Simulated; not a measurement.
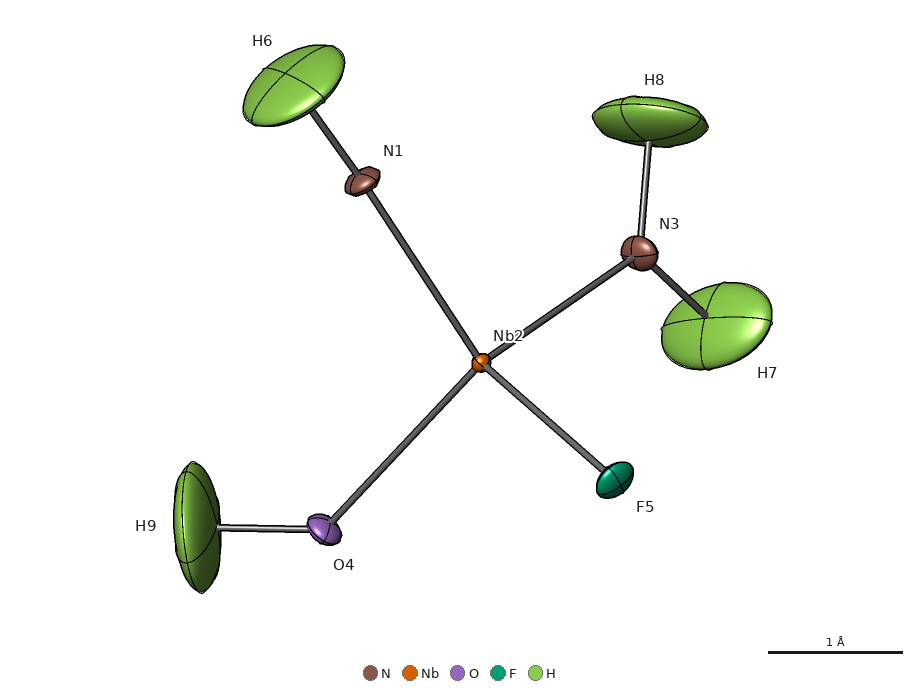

Displacement ellipsoids at the 50 % level, from the internal vibrations of the free molecule (harmonic, no overall translation or rotation; no half-axis is drawn under 0.075 Å). Charge 0, singlet. Vibrations computed with RKS PBE0-D4/def2-TZVP, core potentials on Nb. Temperature: 600 K.

**Which atom has the largest mean-square displacement?**

H9, with U_eq = 0.0814 Å².

**Does H9 move more along its bond or across it?**

Across it: the root-mean-square amplitude is 0.104 Å along the bond and up to 0.381 Å across, since bending and torsion are softer than stretching.

Give the displacement parameters, one line for each set of equivalent atoms.

```tsv
atom	U_eq (Å²)	rms amplitudes (Å)
N1	0.0071	0.048, 0.093, 0.102
Nb2	0.00079	0.027, 0.028, 0.030
N3	0.0078	0.056, 0.087, 0.113
O4	0.0077	0.054, 0.092, 0.108
F5	0.0077	0.053, 0.094, 0.107
H6	0.0567	0.082, 0.278, 0.293
H7	0.0606	0.094, 0.227, 0.348
H8	0.0538	0.098, 0.222, 0.320
H9	0.0814	0.096, 0.300, 0.381
```

Cost: a run of the PBE0-D4/def2-TZVP vibrational analysis behind this (9 atoms in its input) needed 1.8 min on 4 threads (processor not recorded). The program was a development build.
